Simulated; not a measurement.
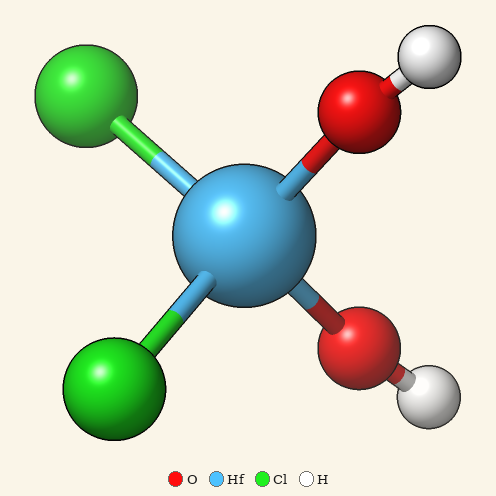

The picture shows the input geometry.

Input:

```yaml
crystal:
  periodic: [false, false, false]
  atoms:
    - {symbol: O, position_ang: [-1.219072, 0.871590, 0.794155]}
    - {symbol: Hf, position_ang: [-0.111361, -0.121306, -0.382307]}
    - {symbol: O, position_ang: [1.569087, -0.486357, 0.417231]}
    - {symbol: Cl, position_ang: [-1.174537, -2.162174, -0.892774]}
    - {symbol: Cl, position_ang: [0.234230, 1.132820, -2.347933]}
    - {symbol: H, position_ang: [-1.661109, 1.360340, 1.480716]}
    - {symbol: H, position_ang: [2.362782, -0.594901, 0.930922]}
basis:
  gaussian: {orbitals: def2-SVP}
hamiltonian: {xc: {name: r2SCAN}, dispersion: rvv10}
md: {timestep: 2 fs, n_steps: 50, ensemble: nvt_langevin, temperature: 500, initial_velocities: maxwell_boltzmann, friction: 0.01, seed: 812}
```

It was started with:

```sh
dft run in.yaml --threads 4 --pin off --events-out ev --progress --plain --max-ram 10444MiB
```

Result (its end):

```
mean field -30470.20534522 eV, -1119.7593929897 hartree, gradient 7.8e-6 eV, S^2 0.000000; 1 other end points of the search recorded, 0 dependent functions left out
the calculation of the forces begins
reference -30470.20537335 eV, -1119.7593940237 hartree; 32, 32 occupied and 74, 74 virtual orbitals, 1106 factors
md step    50: t =   100.00 fs  T =   363.7 K  F+E_penalty+E_count = -30470.20534522 eV  E_kin = 0.329103 eV  (51 SCF iters)
Total energy: -30470.20537335 eV, -1119.7593940237 hartree
Atom 0 at    -1.070781     0.889125     0.934291 Å, force     0.369875    -0.002677     0.384626 eV/Å
Atom 1 at    -0.082061    -0.070332    -0.422565 Å, force    -1.104280    -1.295880     0.933403 eV/Å
Atom 2 at     1.690081    -0.371197     0.202475 Å, force     0.393994     0.258447     0.417063 eV/Å
Atom 3 at    -0.908010    -2.347029    -0.672267 Å, force     0.127287     0.801689    -0.001623 eV/Å
Atom 4 at    -0.001240     1.210687    -2.335399 Å, force     0.050190     0.587443    -0.957411 eV/Å
Atom 5 at    -1.164987     1.263899     1.828326 Å, force    -0.070311    -0.243943    -0.679641 eV/Å
Atom 6 at     2.132986    -0.240261     1.048540 Å, force     0.233245    -0.105078    -0.096416 eV/Å
Dipole moment:     0.223883     0.430929     0.822610 e Å
```

The run converged.

A run of the calculation behind this (7 atoms in its input) needed 4.4 min of wall time on 4 threads of Arm Neoverse V1. The host was shared, so the time is rough. The program was a development build.
